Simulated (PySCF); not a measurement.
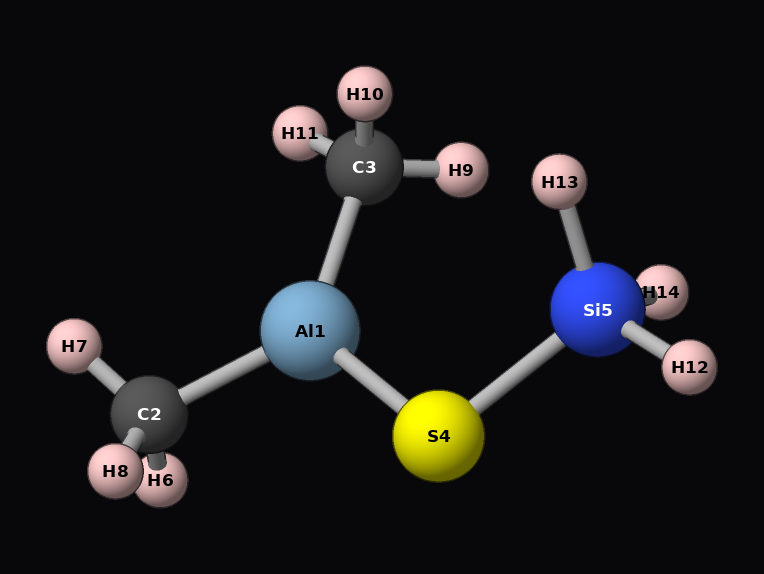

Computed geometry: PBE0-D3(BJ)/def2-SVP optimisation. No frequency run is at hand to confirm it as a minimum. Level of theory: GIAO PBE/pcSseg-1 (pcSseg-2 on Al) NMR shielding, non-relativistic, gas phase (PySCF 2.14.0). Principal shieldings σ11 ≤ σ22 ≤ σ33, span Ω = σ33 − σ11, skew κ = 3(σiso − σ22)/Ω.

Give the shielding tensors of the Al atoms.

```json
{"atom": "Al1", "σ11": "180.8", "σ22": "295.9", "σ33": "302.3", "σiso": "259.7", "Ω": "121.5", "κ": "−0.89"}
```

Shieldings and span in ppm.

Cost: the PBE/pcSseg-1 Al:pcSseg-2 NMR shielding run behind this (14 atoms in its input) took 63 s of wall time on one thread of Intel Xeon at 2.5 GHz, with a peak memory of 1.2 GiB. The host was shared, so the time is rough.
